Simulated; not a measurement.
A series of calculations on AlH₅O

### Relaxation

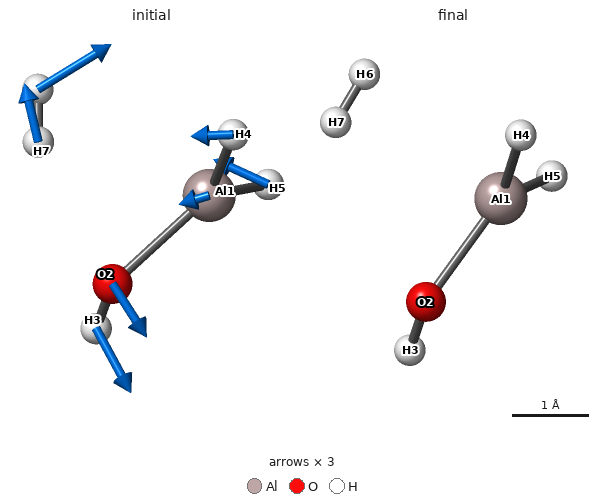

The structure of AlH₅O before (left) and after (right) a relaxation, at one scale. The blue arrows give the displacements, 3 times their true length.

A ball-and-stick model, seen at a tilt.

The run was meant to prepare an end point of a later path (reaction) calculation, from a guessed geometry; whether the relaxed structure still is that end point isn't judged here.

All numbers below come from RKS B3LYP-D4/def2-SVP. (no spin polarisation; force threshold 0.03 eV/Å; at most 50 steps)

Q: Describe what moved and what it gained.

A: H6 moves most after the best rigid fit: 0.39 Å. By element the largest moves are H 0.39 Å, O 0.29 Å, Al 0.14 Å. Among the contacts that change: H6–H7 0.720 → 0.762 Å, Al1–O2 1.752 → 1.712 Å. Bond angles that change, for instance: Al1–O2–H3 121.4° → 125.8°. Over 10 accepted moves (12 points after the start) the energy falls by 10.3 kJ/mol. Largest force component: 1.4 eV/Å at the start, 0.0047 eV/Å at the end. The line search rejected the trial steps at points 8, 10 of the run, counted from 0. The forces were under the threshold at step 7 (counted from 0), but the run went on from there.

Limits of the set-up: the start holds two separate molecules, 2.2 Å apart at their closest, whose relative position is a soft coordinate.

### Relaxation

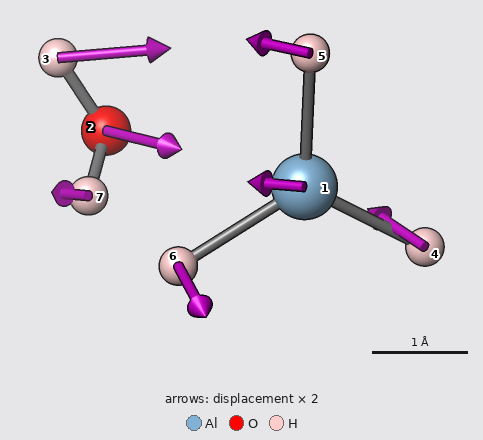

This is a relaxation of AlH$_{5}$O. The starting structure is drawn; purple arrows show the displacements, magnified 2 times. The two geometries are superimposed by the best rigid fit.

The picture is a ball-and-stick view, seen from a free direction.

The run was meant to prepare an end point of a later path (reaction) calculation, from a guessed geometry; whether the relaxed structure still is that end point isn't judged here.

The calculation used an electronic-structure code, RKS B3LYP-D4/def2-SVP. Settings: no spin polarisation; force threshold 0.03 eV/Å; at most 50 steps.

Q: Describe the change and its energy.

A: H3 moves most after the best rigid fit: 0.62 Å. Largest moves by element: H 0.62 Å, O 0.58 Å, Al 0.35 Å. Some distances before and after: Al1–O2 2.962 → 2.043 Å, Al1–H6 1.572 → 1.602 Å, O2–H7 0.990 → 0.970 Å, Al1–H5 1.583 → 1.602 Å. New bonds form, among them: Al1–O2 (2.96 → 2.04 Å). Bond angles that change, for instance: H4–Al1–H5 122.0° → 118.2°, H3–O2–H7 103.6° → 107.2°. After 7 geometry steps the energy has fallen by 0.720 eV. The largest force component goes from 0.79 to 0.007 eV/Å.

### Path

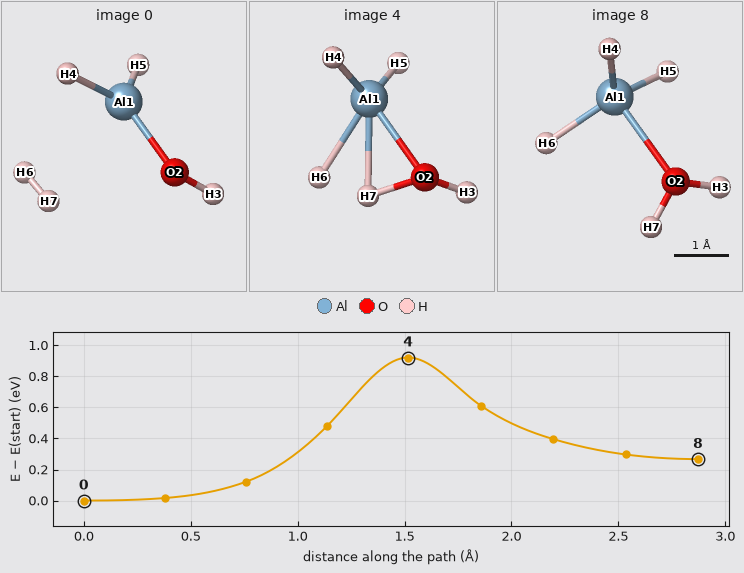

A search for the minimum-energy path of AlH$_{5}$O, made up at the start of AlH$_{3}$O and H$_{2}$ by the nudged elastic band. Images are numbered from 0 (start) to 8 (end). Style: ball-and-stick. Shown at a tilt.

These are results of RKS B3LYP-D4/def2-SVP, not measurements. Settings: 7 movable images; climbing image; force threshold 0.05 eV/Å; iteration limit 60; starting path through a guess of the saddle point.

Read off the barrier and say what moves.

Answer. The highest point, image 4, lies 0.92 eV above the start and 0.65 eV above the end; the end is at +0.27 eV relative to the start. Breaking: H6–H7 (0.76 → 1.06 at the top → 2.70 Å). Forming: Al1–H6 (2.54 → 1.79 at the top → 1.60 Å), O2–H7 (2.76 → 1.25 at the top → 0.97 Å). The band converged in 9 iterations. The largest component of the band force went from 2.8 to 0.022 eV/Å. The climbing image converged on the top of the path. Its vibrational analysis gives one imaginary mode (1249i cm⁻¹), as a transition state must have.

Limits of the set-up: the start holds two separate molecules, 2.5 Å apart at their closest, whose relative position is a soft coordinate.

Wall times: B3LYP-D4/def2-SVP relaxation (2 runs, 7 atoms), 18 to 27 s each; B3LYP-D4/def2-SVP vibrational analysis, 57 s; B3LYP-D4/def2-SVP path search (7 atoms), 2.2 min. They ran on one thread of Arm Neoverse N1. Launch command: `dft run input.yaml --threads 1 --pin off --max-ram 2048MiB --backend cpu --events-out ev --progress --plain --runs-dir out`. The times give a sense of scale, and aren't a controlled comparison. The hosts were shared, so the times are rough. The program was a development build.
